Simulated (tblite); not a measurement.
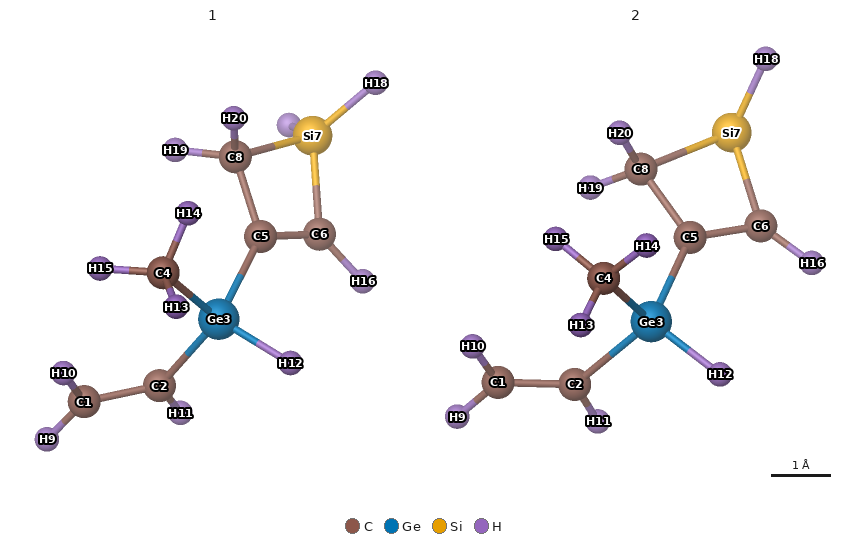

Two geometries of C$_{6}$H$_{12}$GeSi, drawn at one scale. One is the start of a relaxation, the other its converged end. Style: ball-and-stick. Shown from a free direction.

Computed with GFN2-xTB geometry optimisation, gas phase (tblite 0.8.0). 

> Which one is relaxed?

Structure 2 is the relaxed one. An H atom moves most after the best rigid fit: 0.98 Å. By element the largest moves are H 0.98 Å, C 0.46 Å, Ge 0.17 Å, Si 0.09 Å. Among the contacts that change: C–Si 1.826 → 1.925 Å, C–Si 1.792 → 1.886 Å, C–Ge 1.878 → 1.962 Å, C–C 1.443 → 1.511 Å. Among the angles between lasting bonds that change: Si–C–H 129.9° → 138.9°, C–C–C 96.1° → 104.8°, Ge–C–H 125.1° → 116.5°. Among other motions, torsion angles change about C–Ge by about 35°, C–Ge by about 30°. Over 146 geometry steps the energy falls by 0.973 eV.

The GFN2-xTB geometry optimisation behind this (20 atoms in its input) took 2.3 s of wall time on one thread of Arm Neoverse N1, with a peak memory of 0.18 GiB. The host was shared with other jobs.
